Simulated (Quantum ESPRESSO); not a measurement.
# Bond angles in 55ZnO–45P₂O₅ (mol %) glass

A 55ZnO–45P₂O₅ (mol %) glass at 3.12 g/cm³. 85 atoms were held at 4000 K as a melt, then quenched to 300 K at 500 K/ps, with the pair potential of Pedone and co-workers (2006), and the energy was minimised.

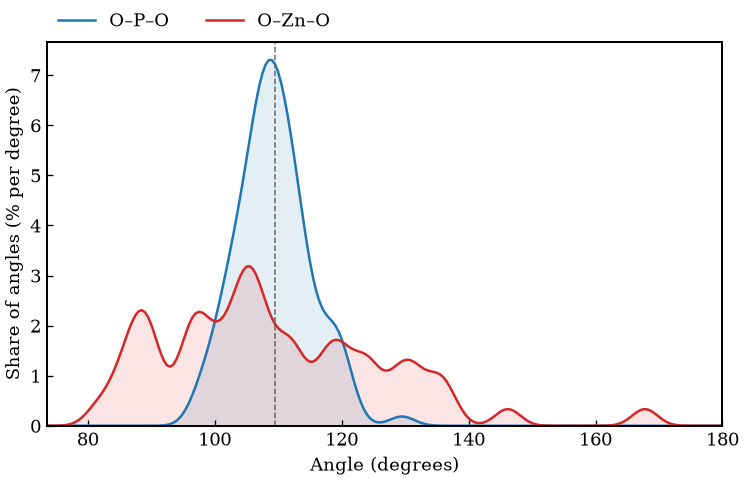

The O–P–O angles average 109.3° with a standard deviation of 5.7°; every P atom has four neighbours, and a regular tetrahedron has 109.5° (dashed). The O–Zn–O angles average 109.3° with a standard deviation of 17.1°; 9 of the 11 Zn atoms have four neighbours and 2 three, counted to 2.4 Å. The curves are smoothed by 2°.

Unless a measurement is named, the values are calculated.

Run time: 4.1 min on 4 MPI ranks of Arm Neoverse V1, shared host (Quantum ESPRESSO's pw.x, SCF, PBE, Zn11P18O56, 85 atoms, k-mesh 1×1×1).

[This study's Quantum ESPRESSO runs used version 7.5.]
